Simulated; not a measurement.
**BaTiO3 (Pm-3m): the gap under strain at three levels**

Does the cheap functional get the change of gap under strain right for BaTiO3 (Pm-3m)?

Calculated with an electronic-structure code; a semilocal functional, HSE06 and G0W0, plane waves, PAW.

## (1) Set-up

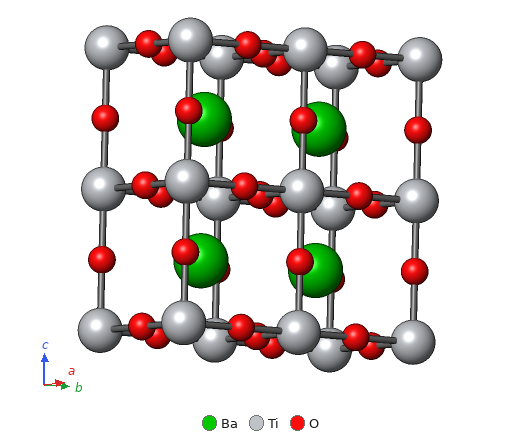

The cell as given, from a free direction (barium green, titanium light grey, oxygen red). 1×2×2 cells are drawn. Some periodic images of atoms are drawn too.

The cell is from the Crystallography Open Database; the positions were relaxed with PBE. Spin-orbit coupling is left out unless a step names it.

## (2) Unstrained: PBE

This step: DFT, PBE, plane waves, PAW; PAW set soft_1.

Input file input.yaml:

```yaml
crystal:
  lattice:
    - [4.006, 0.0, 0.0]
    - [0.0, 4.006, 0.0]
    - [0.0, 0.0, 4.006]
  atoms:
    - { symbol: Ba, position: [0.5, 0.5, 0.5] }
    - { symbol: Ti, position: [0.0, 0.0, 0.0] }
    - { symbol: O, position: [0.5, 0.0, 0.0] }
    - { symbol: O, position: [0.0, 0.5, 0.0] }
    - { symbol: O, position: [0.0, 0.0, 0.5] }
kpoints:
  mp_grid: { grid: [6, 6, 6] }
  band_path:
    path: [[0.0, 0.0, 0.0], [0.0, 0.5, 0.0], [0.5, 0.5, 0.0], [0.5, 0.5, 0.5]]
    npoints: 1
hamiltonian:
  xc: pbe
  pseudopotentials: { kind: paw, paw: { folder: soft_1 } }
scf:
  occupations: { method: fermi_dirac, width: 0.02 }
  n_extra_bands: 5
output:
  eigenvalues: true
  write_density: true
  write_potential: true
  elf: true
  volumetric_format: npy
```

On the command line:

```bash
> dft run input.yaml --threads 3 --pin off --max-ram 92160MiB --backend cuda --events-out ev --progress --plain --runs-dir out --devices 1 --max-vram 13GiB
```

Numbers of over 12 decimals in the logs are rounded to 6 here.

The program printed:

```text
scf.n_extra_bands = 5 over 20 filled bands (N_el = 40.0): the run solves 25 bands
GPUs: using 1 of 1 available (devices: 1).
Engine: dft, x86_64-unknown-linux-gnu
Pseudopotentials: kind: paw
Pseudopotential: Ba, paw, valence charge 10, recommended cutoff 420 eV (normal), soft_1/Ba.paw
Pseudopotential: Ti, paw, valence charge 12, recommended cutoff 420 eV (normal), soft_1/Ti.paw
Pseudopotential: O, paw, valence charge 6, recommended cutoff 420 eV (normal), soft_1/O.paw
Functional definition: PBE
  parameter kappa = 0.804
  parameter beta = 0.066725
  exchange = pbe_x(kappa = kappa, mu = beta*pi^2/3)
  correlation = pbe_c(beta = beta)
device memory: the entry about to start is reckoned to put 0.9 GiB on a device that reports 29.6 GiB free (of which the cap on the GPU budget leaves the run 13.0 GiB)
GPU FFT provider: cuFFT
GPU libraries: cuBLAS 13.8.2, cuFFT 12.4.0, cuSOLVER 12.3.4
Crystal: 5 atoms, lattice volume = 64.288 Å³
Basis set: ecut = 420 eV, 1237 PW (Γ)
Bands: 25, of which v1, the nominal top of the filled ones, is band 20 counted from 1 (19 counted from 0)
Symmetry: 48 space group operations
Space group: Pm-3m (ITA 221), of the structure as read, at distance tolerance 4.0e-5 Å
k-points: 20 of 216
Non-local potential: Ba, projectors of the file, l = 0: 3, l = 1: 2, l = 2: 2, l = 3: 2
Non-local potential: Ti, projectors of the file, l = 0: 3, l = 1: 2, l = 2: 3, l = 3: 1
Non-local potential: O, projectors of the file, l = 0: 2, l = 1: 2, l = 2: 1
PAW form: soft (Blöchl's): semilocal exchange-correlation on the pseudo side does not see the compensation charge
PAW one-centre angular grid: Ba, 194 points (default); XC on 64 Gauss nodes
PAW one-centre angular grid: Ti, 590 points (default); XC on 64 Gauss nodes
PAW one-centre angular grid: O, 110 points (default); XC on 64 Gauss nodes
Initial density: superposition of atomic densities (chi_scale 0.1, normalization cell, long waves kept (reshape's long-wave potential 0.00 eV rms))
Initial wavefunctions: pseudopotential atomic-orbital guess
GPU buffer pool allocated for 19683 grid points (all kernels)
GPU transforms: local potential and band sums: pruned to the plane-wave sphere, on 27×27×27
Functional: x = pbe(κ = 0.804, μ = 0.219515), c = pbe(β = 0.066725)
SCF iter   1: F=—  HF=-10160.060847 eV  |F-HF|=—  |Δ(HF+E_count)|=         —  Δρ=5.07e-2  dr2=2.04e0  ethr=3.10e-3  ⟨swp⟩=8.1  Hψ=2527  notcnv=0
preconditioner: auto → Resta (q_TF=auto, 2.521 Å⁻¹)  ε∞=5.8  [insulator: Δε(μ)=2.348 eV  Ē_g=11.545 eV  σ=0.020 eV  W_gap=1.00  n_scr=18 (ndim 8)  ℏωp=25.4 eV  f_vac=0.000  D(μ)=0.00/eV (n_scr^D=0)  ε∞_Penn≈5.8]
SCF iter   2: F=—  HF=-10159.821113 eV  |F-HF|=—  |Δ(HF+E_count)|=   2.40e-1  Δρ=2.75e-2  dr2=7.44e-1  ethr=3.10e-3  ⟨swp⟩=2.5  Hψ=926  notcnv=0  defer=20
SCF iter   3: F=—  HF=-10159.734732 eV  |F-HF|=—  |Δ(HF+E_count)|=   8.64e-2  Δρ=7.84e-3  dr2=3.64e-2  ethr=1.86e-3  ⟨swp⟩=2.3  Hψ=1489  notcnv=0  defer=20
SCF iter   4: F=—  HF=-10159.730877 eV  |F-HF|=—  |Δ(HF+E_count)|=   3.86e-3  Δρ=2.17e-3  dr2=2.26e-3  ethr=9.11e-5  ⟨swp⟩=2.3  Hψ=858  notcnv=0  defer=20
SCF iter   5: F=—  HF=-10159.732002 eV  |F-HF|=—  |Δ(HF+E_count)|=   1.12e-3  Δρ=4.59e-4  dr2=1.13e-4  ethr=5.64e-6  ⟨swp⟩=2.0  Hψ=812  notcnv=0  defer=20
SCF iter   6: F=—  HF=-10159.732096 eV  |F-HF|=—  |Δ(HF+E_count)|=   9.44e-5  Δρ=8.99e-5  dr2=5.68e-6  ethr=2.81e-7  ⟨swp⟩=2.2  Hψ=802  notcnv=0  defer=20
SCF iter   7: F=—  HF=-10159.732203 eV  |F-HF|=—  |Δ(HF+E_count)|=   1.07e-4  Δρ=2.11e-5  dr2=3.35e-7  ethr=1.42e-8  ⟨swp⟩=2.5  Hψ=867  notcnv=0  defer=20
SCF iter   8: F=-10159.732203 eV  HF=-10159.732203 eV  |F-HF|=4.63e-9  |Δ(HF+E_count)|=   2.01e-7  Δρ=3.57e-6  dr2=1.15e-8  ethr=2.50e-10  ⟨swp⟩=7.4  Hψ=1451  notcnv=0
SCF 1 converged in 8 iterations: F = -10159.732203 eV  dr2 = 1.15e-8
[...]
concurrent solve slots: 2 of 3 are kept, ahead of what memory takes: no pass of the eigensolver takes more rounds on 2
device memory: the entry about to start is reckoned to put 0.6 GiB on a device that reports 29.6 GiB free (of which the cap on the GPU budget leaves the run 13.0 GiB)
NSCF: frozen V_eff on 4 k-points
SCF converged after 8 iterations
Free energy (F): -10159.732203 eV
Harris-Foulkes:  -10159.732203 eV  (|F-HF|=4.63e-9)
Internal energy: -10159.732203 eV  (E = F + TS)
E sigma→0 (E₀):  -10159.732203 eV
Fermi energy:    11.142871 eV
--- Per-component energies (eV) ---
  E_band       = -142.960246
  E_kinetic    = 946.245679
  E_local      = -2175.919642  (includes V_loc(G=0)·N_el)
  E_nonlocal   = 307.149171
  E_hartree    = 836.299743
  E_xc         = -532.789765
  E_vxc        = -552.564451  (∫ρ·V_xc dr)
  E_paw        = -6722.313335  (= ΣΔE_a)
  E_vpaw       = -340.469211  (= ΣTr[D̂ρ^β])
  E_aug_tail   = 0.002149  (compensation charges beyond the density's cutoff)
  E_ewald      = -2818.406203
  E_smearing   = -0.000000  (= −TS)
  E_closure    = -0.000000  (closes the sum)
  Σ components = -10159.732203   (vs F -10159.732203, Δ=0.00e0)
--- Band table (eV; the first three rows and the last of 20) ---
  k-point 0: bands = [... 16 lower, 9.1317, 10.1301, 10.1301, 10.1301, 12.0416, 12.0416, 12.0416, 14.1852, ... 1 higher]
  k-point 1: bands = [... 16 lower, 8.9191, 9.5073, 9.9469, 9.9469, 12.0723, 12.5510, 12.5510, 14.1865, ... 1 higher]
  k-point 2: bands = [... 16 lower, 8.5496, 8.6676, 9.6787, 9.6787, 12.1355, 13.3789, 13.3789, 14.1888, ... 1 higher]
  k-point 19: bands = [... 16 lower, 7.8964, 10.2331, 10.2331, 10.2331, 14.4261, 14.4261, 14.4261, 17.0642, ... 1 higher]
```

The job ended after 5.3 s (1 × NVIDIA H100 80GB HBM3 (shared by 6 runs) with 3 threads of AMD EPYC 7R13 (Zen 3), shared host; peak memory 0.92 GiB).

In the SCF lines HF is the Harris–Foulkes energy and dr2 the Hartree energy of the density residual, in eV; the loop may stop once dr2 is under the threshold and the program's other checks hold. Hψ counts applications of the Hamiltonian.

Numbers from this step:

```
gap                  : 1.809 eV
valence top at       : R
conduction bottom at : Γ
least direct gap     : 1.912 eV
```

The gap is indirect, with the least direct gap 0.10 eV higher.

## (3) Unstrained: G0W0

G0W0 replaces the xc potential by the self-energy, built once from these orbitals. Only a window of levels is corrected, while the sums run over the empty bands that the input names. This step takes PAW set soft_1 files.

This step: G0W0 on PBE, plane waves, PAW; PAW set soft_1.

input.yaml, the sections that differ from step 2:

```yaml
kpoints:
  mp_grid: { grid: [4, 4, 4] }
scf:
  occupations: { method: fixed }
gw:
  n_empty_bands: 241
  ecut_chi: 140
  qp_bands: [v2, c2]
  qp_kpoints: band_edges
  screening: { model: contour_deformation }
# crystal, hamiltonian: as in step 2
# output: removed
```

The program printed:

```text
GPUs: using 1 of 1 available (devices: 1).
[...]
GPU FFT provider: cuFFT
GPU libraries: cuBLAS 13.8.2, cuFFT 12.4.0, cuSOLVER 12.3.4
Crystal: 5 atoms, lattice volume = 64.288 Å³
Basis set: ecut = 420 eV, 1237 PW (Γ)
Bands: 25, of which v1, the nominal top of the filled ones, is band 20 counted from 1 (19 counted from 0)
Symmetry: 48 space group operations
[...]
k-points: 10 of 64
[...]
GPU buffer pool allocated for 19683 grid points (all kernels)
[...]
SCF iter   1: F=—  HF=-10160.049957 eV  |F-HF|=—  |Δ(HF+E_count)|=         —  Δρ=5.09e-2  dr2=2.06e0  ethr=3.10e-3  ⟨swp⟩=4.5  Hψ=957  notcnv=0  defer=17
[...]
SCF iter   8: F=-10159.715939 eV  HF=-10159.715939 eV  |F-HF|=4.77e-8  |Δ(HF+E_count)|=   1.09e-6  Δρ=9.41e-6  dr2=7.39e-8  ethr=2.50e-10  ⟨swp⟩=6.9  Hψ=1171  notcnv=0
SCF 1 converged in 8 iterations: F = -10159.715939 eV  dr2 = 7.39e-8
[...]
NSCF: frozen V_eff on 10 k-points, pencils in batches of 32, up to order 100
[...]
NSCF: frozen V_eff on 10 k-points
G₀W₀ screening: q 1/10
[... further progress lines ...]
SCF converged after 8 iterations
Free energy (F): -10159.715939 eV
[...]
Internal energy: -10159.715939 eV  (E = F + TS)
E sigma→0 (E₀):  -10159.715939 eV
Fermi energy:    10.237247 eV
[...]
--- Band table (eV; the first three rows and the last of 10) ---
  k-point 0: bands = [... 16 lower, 9.1355, 10.1341, 10.1341, 10.1341, 12.0283, 12.0283, 12.0283, 14.1698, ... 1 higher]
  k-point 1: bands = [... 16 lower, 8.7298, 9.0479, 9.8070, 9.8070, 12.0900, 12.9724, 12.9724, 14.1722, ... 1 higher]
  k-point 2: bands = [... 16 lower, 8.4306, 8.4306, 9.5693, 9.5693, 12.1541, 13.7397, 13.7397, 14.1745, ... 1 higher]
  k-point 9: bands = [... 16 lower, 7.8966, 10.2372, 10.2372, 10.2372, 14.4133, 14.4133, 14.4133, 17.0654, ... 1 higher]
--- G₀W₀: contour deformation, 7 samples at zero and on the imaginary axis and 1 off it, 64 q-points, 241 empty bands' worth ---
  eigenvalues of the whole cell's RPA ε∞ on this k-mesh (on a slab, of 1 + 4πα/V) = 7.0050, 7.0050, 7.0050; static W/v taken at q = 0 is 0.142755
  bands read: the sum over 261 bands ends inside a degenerate multiplet in 5 slots, whose members it reads at an even weight; the widest, k=9: bands 261 to 263 (counted from 1) at 1/3 each
  gw.qp_kpoints: band_edges: 9 of 10 stored k-points solved, in 1 pass; an edge of the gap read off the rows below is read off those points alone
    valence top: of the k-points left out ik 6 came nearest to being solved in a further pass, in band 20 (counted from 1, as in the quasiparticle table): it holds the edge there only if its correction is more favourable than any solved in that band by at least 0.582 eV; those differ by 0.055 eV
    conduction bottom: of the k-points left out ik 6 came nearest to being solved in a further pass, in band 21 (counted from 1, as in the quasiparticle table): it holds the edge there only if its correction is more favourable than any solved in that band by at least 1.385 eV; those differ by 0.052 eV
    ik  band        ε_KS         Σx   Σc(E_QP)       V_xc       Z   E_QP_lin       E_QP  E_QP is
     0    19     10.1341   -26.0321     4.4674   -21.2782  0.7172     9.8458     9.8476  root
     0    20     10.1341   -26.0321     4.4674   -21.2782  0.7172     9.8458     9.8476  root
     0    21     12.0283   -12.6294    -6.5729   -20.2840  0.7257    13.1389    13.1101  root
     0    22     12.0283   -12.6294    -6.5729   -20.2840  0.7257    13.1389    13.1101  root
     1    19      9.8070   -25.6946     4.4227   -20.9726  0.7145     9.5057     9.5078  root
     1    20      9.8070   -25.6946     4.4227   -20.9726  0.7145     9.5057     9.5078  root
     1    21     12.0900   -12.7517    -6.6667   -20.5201  0.7230    13.2222    13.1916  root
     1    22     12.9724   -14.1585    -6.5297   -21.7815  0.7027    14.1011    14.0656  root
[...]
9    19     10.2372   -25.8486     4.7960   -20.7734  0.7060     9.9562     9.9581  root
     9    20     10.2372   -25.8486     4.7960   -20.7734  0.7060     9.9562     9.9581  root
     9    21     14.4133   -14.7030    -7.8736   -23.7019  0.6548    15.5979    15.5385  root
     9    22     14.4133   -14.7030    -7.8736   -23.7019  0.6548    15.5979    15.5385  root
```

Elapsed: 11 s, on 1 × NVIDIA H100 80GB HBM3 (shared by 6 runs) with 3 threads; peak memory 1.2 GiB.

Numbers from this step:

* bands summed: 261
* RPA ε∞ on this mesh (eigenvalues): 7.005, 7.005, 7.005
* plane waves in the screening matrix: 251
* q-points in the mesh: 64
* G0W0 gap on the mesh: 3.152 eV
* k of the valence top: -0.5, -0.5, -0.5
* k of the conduction bottom: 0, 0, 0
* starting gap on the mesh: 1.791 eV
* Z at the valence top: 0.7060
* Z at the conduction bottom: 0.7257
* least direct G0W0 gap on the computed points: 3.262 eV

The gap on the mesh goes from 1.79 eV to 3.15 eV, a correction of +1.36 eV. Between the two edge states, bare exchange in place of the xc potential would open the gap by 12.73 eV, and correlation takes back 11.37 eV.

## (4) Unstrained: HSE06

HSE06 mixes in a quarter of exact exchange at short range. Exchange couples all pairs of k points, which makes a full band path dear, so levels are read on the mesh and at chosen points.

This step: DFT, HSE06, plane waves, PAW; PAW set soft_1.

input.yaml, as its differences from that of step 3:

```diff
@@ -13,4 +13,7 @@
   mp_grid: { grid: [4, 4, 4] }
+  band_path:
+    path: [[0.0, 0.0, 0.0], [0.0, 0.5, 0.0], [0.5, 0.5, 0.0], [0.5, 0.5, 0.5]]
+    npoints: 1
 hamiltonian:
-  xc: pbe
+  xc: hse06
   pseudopotentials: { kind: paw, paw: { folder: soft_1 } }
@@ -18,7 +21,4 @@
   occupations: { method: fixed }
-gw:
-  n_empty_bands: 241
-  ecut_chi: 140
-  qp_bands: [v2, c2]
-  qp_kpoints: band_edges
-  screening: { model: contour_deformation }
+  n_extra_bands: 5
+output:
+  eigenvalues: true
```

The program printed:

```text
[...]
GPUs: using 1 of 1 available (devices: 1).
[...]
davidson cushion auto → on  (no smearing: the cushion is to keep the highest requested band from converging to the state above it; pin scf.eigensolver.cushion to override)
[...]
GPU FFT provider: cuFFT
GPU libraries: cuBLAS 13.8.2, cuFFT 12.4.0, cuSOLVER 12.3.4
Crystal: 5 atoms, lattice volume = 64.288 Å³
Basis set: ecut = 420 eV, 1237 PW (Γ)
Bands: 25, of which v1, the nominal top of the filled ones, is band 20 counted from 1 (19 counted from 0)
Symmetry: 48 space group operations
[...]
k-points: 10 of 64
[...]
GPU buffer pool allocated for 19683 grid points (all kernels)
[...]
SCF iter   1: F=—  HF=-10159.896546 eV  |F-HF|=—  |Δ(HF+E_count)|=         —  Δρ=4.87e-2  dr2=1.81e0  ethr=1.00e-1  ⟨swp⟩=4.4  Hψ=733  notcnv=0
[...]
SCF iter   6: F=-10159.718777 eV  HF=-10159.718763 eV  |F-HF|=1.40e-5  |Δ(HF+E_count)|=   1.95e-3  Δρ=5.37e-4  dr2=1.50e-4  ethr=1.03e-5  ⟨swp⟩=3.3  Hψ=598  notcnv=0
SCF 1 stopped early in 6 iterations: F = -10159.718777 eV  dr2 = 1.50e-4
[...]
GPU FFT provider: cuFFT
GPU libraries: cuBLAS 13.8.2, cuFFT 12.4.0, cuSOLVER 12.3.4
[...]
GPU buffer pool allocated for 19683 grid points (all kernels)
[...]
Exchange kernel: α = 0.2500, screened, ω = 0.2079 Å⁻¹, Wigner–Seitz truncation, v(0) = 1034.9498 eV·Å³, q-mesh 4×4×4, nearest image of the exchange supercell L = 16.02 Å, pair-density grid 20×20×20, without the augmentation charges, whose exchange is taken in its separable form by FFT convolution over the k-point mesh (sized by the pseudopotential files, 27×27×27 at the most), smooth part of the exact exchange by density-matrix convolution in up to 2.44 GiB of GPU memory as planned if the GPU has room (build and FFT work areas not counted)
Frozen-core exchange: fock
SCF iter   1: F=—  HF=-10163.777672 eV  |F-HF|=—  |Δ(HF+E_count)|=         —  Δρ=2.99e-2  dr2=8.79e-1  ethr=3.74e-6  ⟨swp⟩=7.9  Hψ=1375  notcnv=0
[...]
SCF iter   6: F=-10163.585053 eV  HF=-10163.585053 eV  |F-HF|=5.53e-7  |Δ(HF+E_count)|=   2.42e-4  Δρ=9.90e-5  dr2=2.43e-5  ethr=2.49e-6  ⟨swp⟩=3.7  Hψ=611  notcnv=0
SCF 2 stopped early in 6 iterations: F = -10163.585053 eV  dr2 = 2.43e-5
hybrid outer 1: dexx = +3.009e-2 eV, tail = 1.35e-4 eV
GPU FFT provider: cuFFT
GPU libraries: cuBLAS 13.8.2, cuFFT 12.4.0, cuSOLVER 12.3.4
GPU buffer pool allocated for 19683 grid points (all kernels)
[...]
Frozen-core exchange: fock
SCF iter   1: F=—  HF=-10163.584299 eV  |F-HF|=—  |Δ(HF+E_count)|=         —  Δρ=3.37e-4  dr2=9.36e-5  ethr=1.68e-6  ⟨swp⟩=3.0  Hψ=588  notcnv=0
[...]
SCF iter   3: F=-10163.584281 eV  HF=-10163.584281 eV  |F-HF|=7.43e-8  |Δ(HF+E_count)|=   1.79e-6  Δρ=1.57e-5  dr2=9.26e-8  ethr=1.23e-9  ⟨swp⟩=3.5  Hψ=758  notcnv=0
SCF 3 converged in 3 iterations: F = -10163.584281 eV  dr2 = 9.26e-8
hybrid outer 2: dexx = +1.770e-6 eV, tail = 2.54e-7 eV, Δε = 3.75e-3 eV (about 2.07e-4 eV left of the loop's levels)
[...]
hybrid SCF converged: 2 outer / 9 inner (+6 warm-up), last move |dexx| = 1.77e-6 eV, tail = 2.54e-7 eV
Stability not checked: this state was not tested for a lower state beside it, because the functional holds exact exchange (a hybrid, or Hartree-Fock), whose exchange loop this test does not read (fock_operator; see scf.lower_state_search)
Free energy (F): -10163.584281 eV
Frozen-core exchange: fock
[...]
Internal energy: -10163.584281 eV  (E = F + TS)
E sigma→0 (E₀):  -10163.584281 eV
Fermi energy:    9.213253 eV
[...]
--- Band table (eV; the first three rows and the last of 10) ---
  k-point 0: bands = [... 16 lower, 8.0289, 9.1268, 9.1268, 9.1268, 12.3988, 12.3988, 12.3988, 14.4954, ... 1 higher]
  k-point 1: bands = [... 16 lower, 7.6269, 7.9502, 8.7720, 8.7720, 12.4695, 13.4095, 13.4095, 14.4995, ... 1 higher]
  k-point 2: bands = [... 16 lower, 7.3088, 7.3088, 8.4928, 8.4928, 12.5432, 14.2916, 14.2916, 14.5030, ... 1 higher]
  k-point 9: bands = [... 16 lower, 6.7392, 9.2133, 9.2133, 9.2133, 15.0911, 15.0911, 15.0911, 17.6284, ... 1 higher]
```

Elapsed: 14 s, on 1 × NVIDIA H100 80GB HBM3 (shared by 6 runs) with 3 threads; peak memory 1.1 GiB; 15 s of CPU time.

This step gave:

```
gap                     : 3.186 eV
valence top at          : R
conduction bottom at    : Γ
least direct gap        : 3.272 eV
exact-exchange fraction : 0.25
```

The gap stands +1.38 eV against PBE.

## (5) Hydrostatic -1.0 %: PBE

This step: DFT, PBE, plane waves, PAW; PAW set soft_1.

The cell differs from the one that the last finished run ended in (a 4.006 → 3.966 Å, b 4.006 → 3.966 Å, c 4.006 → 3.966 Å).

Input file input.yaml:

```yaml
crystal:
  lattice:
    - [3.96594, 0.0, 0.0]
    - [0.0, 3.96594, 0.0]
    - [0.0, 0.0, 3.96594]
  atoms:
    - { symbol: Ba, position: [0.5, 0.5, 0.5] }
    - { symbol: Ti, position: [0.0, 0.0, 0.0] }
    - { symbol: O, position: [0.5, 0.0, 0.0] }
    - { symbol: O, position: [0.0, 0.5, 0.0] }
    - { symbol: O, position: [0.0, 0.0, 0.5] }
kpoints:
  mp_grid: { grid: [6, 6, 6] }
  band_path:
    path: [[0.0, 0.0, 0.0], [0.0, 0.5, 0.0], [0.5, 0.5, 0.0], [0.5, 0.5, 0.5]]
    npoints: 1
hamiltonian:
  xc: pbe
  pseudopotentials: { kind: paw, paw: { folder: soft_1 } }
scf:
  occupations: { method: fermi_dirac, width: 0.02 }
  n_extra_bands: 5
output:
  eigenvalues: true
  write_density: true
  write_potential: true
  elf: true
  volumetric_format: npy
```

The program printed:

```text
[...]
GPUs: using 1 of 1 available (devices: 1).
[...]
GPU FFT provider: cuFFT
GPU libraries: cuBLAS 13.8.2, cuFFT 12.4.0, cuSOLVER 12.3.4
Crystal: 5 atoms, lattice volume = 62.379 Å³
Basis set: ecut = 420 eV, 1213 PW (Γ)
Bands: 25, of which v1, the nominal top of the filled ones, is band 20 counted from 1 (19 counted from 0)
Symmetry: 48 space group operations
[...]
k-points: 20 of 216
[...]
GPU buffer pool allocated for 19683 grid points (all kernels)
[...]
SCF iter   1: F=—  HF=-10159.975753 eV  |F-HF|=—  |Δ(HF+E_count)|=         —  Δρ=5.02e-2  dr2=1.95e0  ethr=3.10e-3  ⟨swp⟩=8.0  Hψ=2503  notcnv=0
[...]
SCF iter   8: F=-10159.680382 eV  HF=-10159.680382 eV  |F-HF|=3.68e-9  |Δ(HF+E_count)|=   1.89e-7  Δρ=3.39e-6  dr2=9.32e-9  ethr=2.50e-10  ⟨swp⟩=7.8  Hψ=1501  notcnv=0
SCF 1 converged in 8 iterations: F = -10159.680382 eV  dr2 = 9.32e-9
[...]
SCF converged after 8 iterations
Free energy (F): -10159.680382 eV
[...]
Internal energy: -10159.680382 eV  (E = F + TS)
E sigma→0 (E₀):  -10159.680382 eV
Fermi energy:    11.604924 eV
[...]
--- Band table (eV; the first three rows and the last of 20) ---
  k-point 0: bands = [... 16 lower, 9.5104, 10.5929, 10.5929, 10.5929, 12.5357, 12.5357, 12.5357, 14.8283, ... 1 higher]
  k-point 1: bands = [... 16 lower, 9.2869, 9.9513, 10.4014, 10.4014, 12.5687, 13.0705, 13.0705, 14.8306, ... 1 higher]
  k-point 2: bands = [... 16 lower, 8.9121, 9.0817, 10.1188, 10.1188, 12.6367, 13.9427, 13.9427, 14.8338, ... 1 higher]
  k-point 19: bands = [... 16 lower, 8.3474, 10.6625, 10.6625, 10.6625, 15.0492, 15.0492, 15.0492, 17.6390, ... 1 higher]
```

Wall time 6.8 s (1 × NVIDIA H100 80GB HBM3 (shared by 6 runs) with 3 threads); peak memory 0.92 GiB.

This step gave:

```yaml
gap: 1.873 eV
valence_top_at: R
conduction_bottom_at: Γ
least_direct_gap: 1.943 eV
```

The gap is indirect, with the least direct gap 0.07 eV higher.

(Continued in part 2 of 3.)

[Paths, hosts, dates, memory and timing lines, banners, echoed tables and standing remarks are left out of the program output.]

[Logs are printed without paths, hosts, clocks, repeated set-up lines and the standing remarks that a program may print on its own settings, such as how far it seeks lower states.]

[Runs of the session that timed out or met a known fault of the program may be left out.]

[Cells called generated may have been cut or substituted from an entry of the Crystallography Open Database or the Materials Project.]

[Hosts, paths, dates, database ids (printed as entryN), source tags and the programs' standing remarks are cut or masked in the printed files.]
